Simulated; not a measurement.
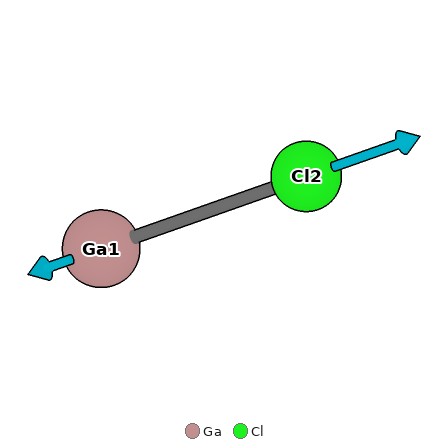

The arrows show one normal mode. Harmonic vibrations computed with RKS PBE0-D4/def2-TZVP at a stationary point of the same level.

What kind of motion is it?

Answer. Mostly Ga–Cl stretching.

Estimate its harmonic wavenumber.

Answer. 364 cm⁻¹; it is mode 1 of 1 counted from the lowest.

Timing: the PBE0-D4/def2-TZVP vibrational analysis behind this (2 atoms in its input) took 7.5 s on 2 threads of Intel Xeon Platinum 8375C. The host was shared, so the time is rough. The program was a development build.
